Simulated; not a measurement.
Single-point calculation of GaAsCl (part 1 of 2)

GaAsCl (slab, 3 atoms in the cell), computed with DFT PBE+D3(BJ), scalar-relativistic, plane waves, PAW, PAW set soft_1, spin-polarised.

Figures and captions count atoms from 1; the log counts them from 0 in places.

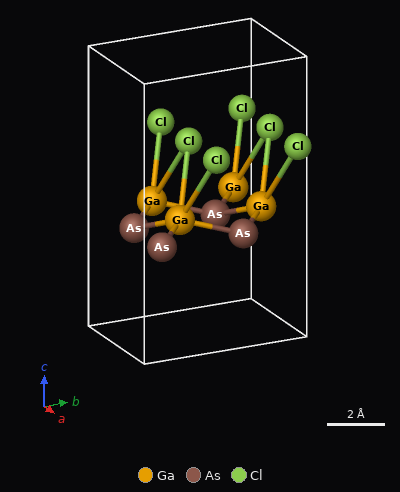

Figure 1. The structure as given in the input (ball-and-stick view of the 2 × 2 repeat of the cell, with the vacuum cut short, seen slightly off an axis).

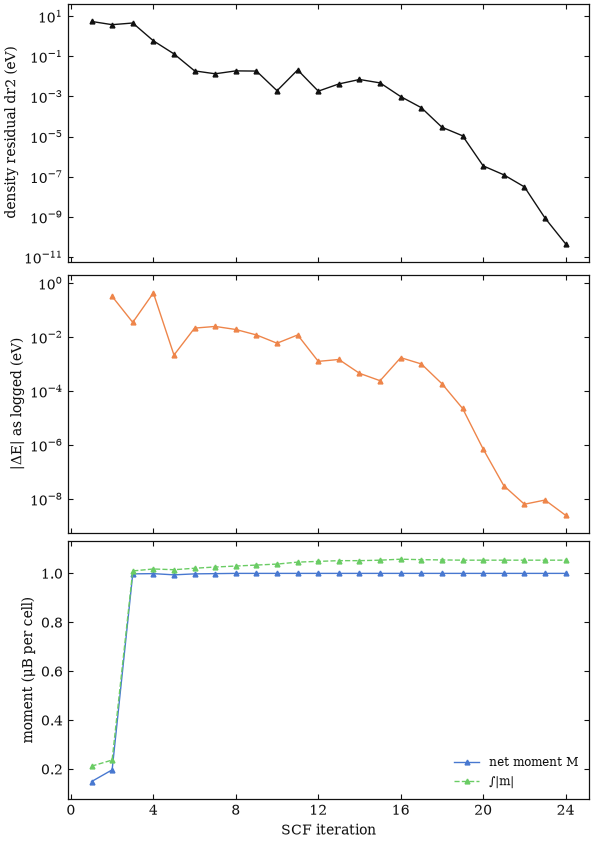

Figure 2. Convergence of the self-consistent field: density residual dr2, size of the energy change and magnetic moment against the SCF iteration. The residual falls unevenly and jumps up by a factor of two or more 2 times on the way down. The net moment goes from 0.1 to 1.0 μB per cell.

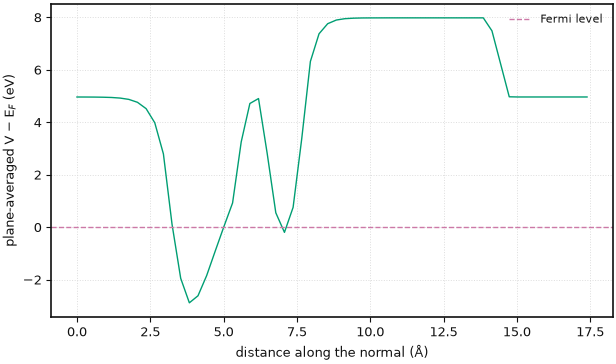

Figure 3. Plane average of the electrostatic potential energy of an electron across the cell, from the Fermi level. The vacuum level lies 7.98 eV above the Fermi level on the upper side and 4.97 eV on the lower.

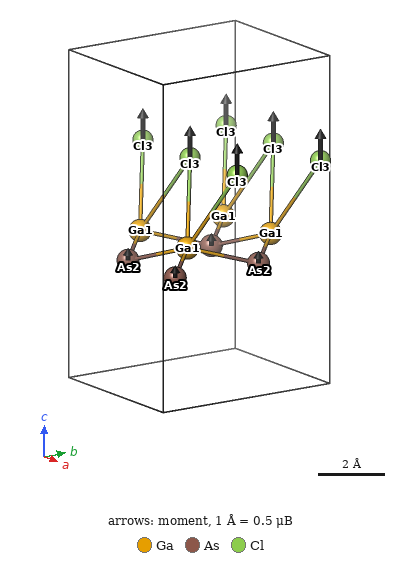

Figure 4. Magnetic moments of the sites as black arrows (ball-and-stick view of the 2 × 2 repeat of the cell, with the vacuum cut short, seen slightly off an axis; atoms are numbered from 1 in the order of the input); small moments hardly show. The run is collinear, so the axis drawn is arbitrary. Site moments: Cl3 (0.50 μB); As2 (0.19 μB). They are counted near the atoms and needn't add up to the moment of the cell.

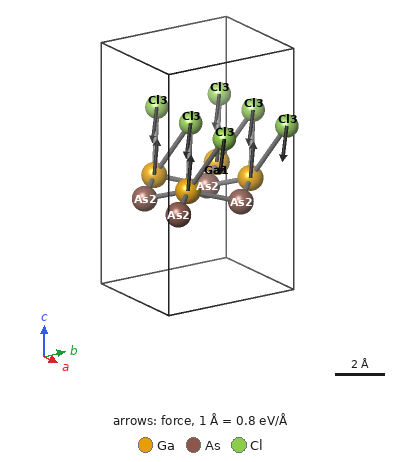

Figure 5. Forces on the atoms as black arrows (ball-and-stick view of the 2 × 2 repeat of the cell, with the vacuum cut short, seen slightly off an axis; atoms are numbered from 1 in the order of the input); the smallest are left out. The largest act on Ga1 (1.21 eV/Å); Cl3 (1.20 eV/Å). The geometry is not a stationary point of this energy.

These pictures come from the run below.

Input
```yaml
crystal:
  lattice:
    - [4.0241507464, 0.0, 0.0]
    - [-2.0120753732, 3.4850167751, 0.0]
    - [0.0, 0.0, 17.6876032305]
  atoms:
    - { symbol: Ga, position: [0.3333333333, 0.6666666667, 0.2593682802] }
    - { symbol: As, position: [0.6666666667, 0.3333333333, 0.22614709] }
    - { symbol: Cl, position: [1.0, 0.8888888889, 0.4007102114], spin: 1.0 }
basis:
  ecutwfc: 420
kpoints:
  mp_grid: { grid: [9, 9, 1] }
hamiltonian:
  xc: pbe
  pseudopotentials: { kind: paw, paw: { folder: soft_1 } }
  dispersion: d3bj
scf:
  occupations: { method: gaussian, width: 0.05 }
output:
  forces: true
  eigenvalues: true
  populations: true
magnetization:
  spin_polarized: true
efield:
  axis: 3
  dipole_correction: true
  ramp_width: 0.04
```

Command:
```bash
dft run input.yaml --threads 1 --pin off --max-ram 3072MiB --backend cpu --events-out ev --progress --plain --runs-dir out
```

Output
```
Engine: dft, aarch64-unknown-linux-gnu
Pseudopotentials: kind: paw
Pseudopotential: Ga, paw, valence charge 13, recommended cutoff 420 eV (normal), [file]
Pseudopotential: As, paw, valence charge 15, recommended cutoff 420 eV (normal), [file]
Pseudopotential: Cl, paw, valence charge 7, recommended cutoff 420 eV (normal), [file]
Functional definition: PBE
  parameter kappa = 0.804
  parameter beta = 0.06672455060314922
  exchange = pbe_x(kappa = kappa, mu = beta*pi^2/3)
  correlation = pbe_c(beta = beta)
Crystal: 3 atoms, lattice volume = 248.055 Å³
Basis set: ecut = 420 eV, 4895 PW (Γ), exchange–correlation on 54×54×240 points (8 copies of the dense FFT grid, shifted against one another)
Bands: 22, of which v1, the nominal top of the filled ones, is band 18 counted from 1 (17 counted from 0)
Symmetry: 1 space group operations
k-points: 41 of 81 (time reversal used)
Non-local potential: Ga, projectors of the file, l = 0: 2, l = 1: 2, l = 2: 3, l = 3: 1
Non-local potential: As, projectors of the file, l = 0: 2, l = 1: 2, l = 2: 3, l = 3: 1
Non-local potential: Cl, projectors of the file, l = 0: 2, l = 1: 2, l = 2: 1
PAW form: soft (Blöchl's): semilocal exchange-correlation on the pseudo side does not see the compensation charge
PAW one-centre angular grid: Ga, 590 points (default); XC on 64 Gauss nodes
PAW one-centre angular grid: As, 590 points (default); XC on 64 Gauss nodes
PAW one-centre angular grid: Cl, 110 points (default); XC on 64 Gauss nodes
Initial density: superposition of atomic densities (neutral atoms: chi_scale 0, normalization atom)
Starting moments: Σ|m| = 1 μB on 1 of 3 sites
Initial wavefunctions: pseudopotential atomic-orbital guess
Functional: x = pbe(κ = 0.804, μ = 0.2195149727645171), c = pbe(β = 0.06672455060314922)
```

Time and hardware: a run of the PBE+D3(BJ) single point behind this (3 atoms in its input) took 2.7 min of wall time on one thread of Arm Neoverse N1, with a peak memory of 0.64 GiB. The host was shared, so the time is rough. The program was a development build.
